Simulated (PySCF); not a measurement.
## Electronic structure of C3H8OSSi in real space

Input

```
{"job": {"kind": "nmr", "xc": "PBE0", "basis": "pcSseg-1"}, "charge": 0, "multiplicity": 1}
C      2.793675    -0.099215     0.316024
C      1.529588    -0.254869     0.672689
Si     0.094335    -0.158603    -0.526690
S     -0.160106     1.848406    -1.312981
O     -1.167369    -0.547794     0.412697
C     -2.533260    -0.465154     0.121946
H      3.607003    -0.152059     1.022950
H      3.073225     0.090974    -0.707163
H      1.295740    -0.446208     1.712075
H      0.205460    -0.945961    -1.747383
H     -0.057195     2.468743    -0.146765
H     -2.841773    -1.317024    -0.487361
H     -3.078738    -0.478549     1.065665
H     -2.761262     0.456840    -0.417870
```

Command:

```sh
OMP_NUM_THREADS=1 python probes_run.py task.json out
```

Geometry: GFN2-xTB.

Theory: PBE0/pcSseg-1, SCF density, gas phase, non-relativistic in PySCF.

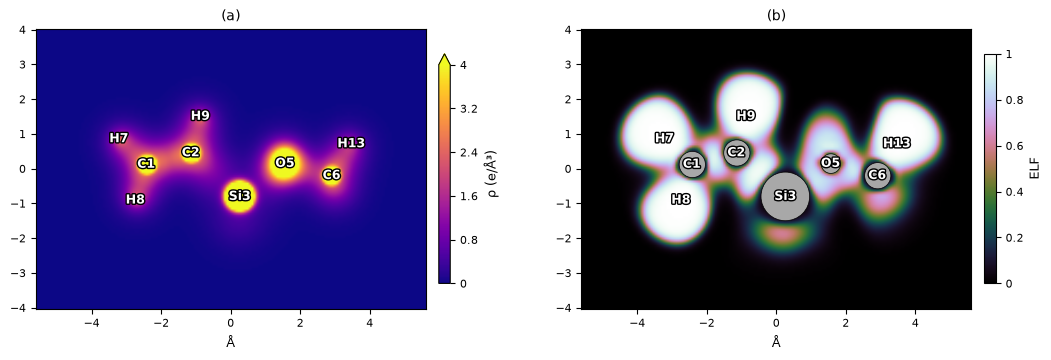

Figure 1. (a) electron density; (b) electron localisation function on the plane of atoms C2, C1 and H7. Grey discs cover the atomic cores in the ELF map.

**Describe what can be read from this map.**

Atoms in the plane: C, Si, O and H. C–C (1.32 Å): ρ at the midpoint is about 2.3 e/Å³; the ELF peaks at about 0.95 between the atoms; a multiple bond. C–O (1.40 Å): the density is about 2.1 e/Å³ at the midpoint, with its minimum of 1.7 e/Å³ about 0.5 Å from C; the ELF peaks at about 0.90 between the atoms: a shared but strongly polarised pair. Si–O (1.62 Å): ρ at the midpoint is about 1.2 e/Å³; the ELF peaks at about 0.85 between the atoms; a short, strongly polar bond. C–Si (1.87 Å): ρ at the midpoint is about 0.97 e/Å³; the ELF peaks at about 0.95 between the atoms, as expected for localised, covalent bonding. C–H (1.08 Å): ρ is about 2 e/Å³ halfway; the ELF climbs to about 1 towards the hydrogen, as it does in any bond to H (an ordinary covalent bond to hydrogen). The ELF also peaks beside O5, away from the bonds: lone-pair regions.

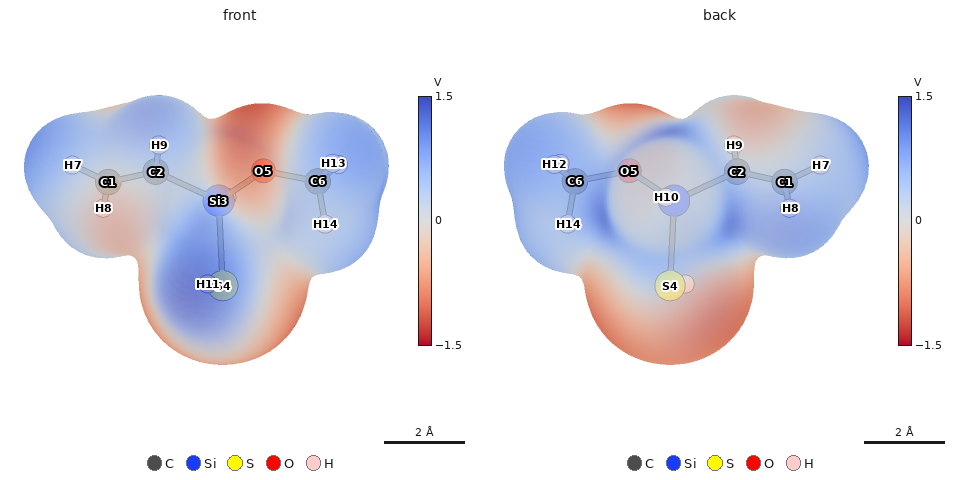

Figure 2. The molecular electrostatic potential painted on the density surface at 0.002 e/bohr³, seen from the front and from behind; red is negative and blue positive.

**Where is the surface potential most negative and most positive?**

The most negative region (about −1.1 V, or −25 kcal/mol for a unit charge) lies over O5, the most positive (about +1.2 V, or +28 kcal/mol for a unit charge) over Si3 and H11. O5 is a likely acceptor of a hydrogen bond.

**What dipole moment does the calculation give?**

Its dipole moment is 1.20 D.

Run time: the PBE0/pcSseg-1 NMR shielding run behind this (14 atoms in its input) took 62 s of wall time on one thread of Intel Xeon at 2.5 GHz, with a peak memory of 0.72 GiB. The host was shared, so the time is rough.
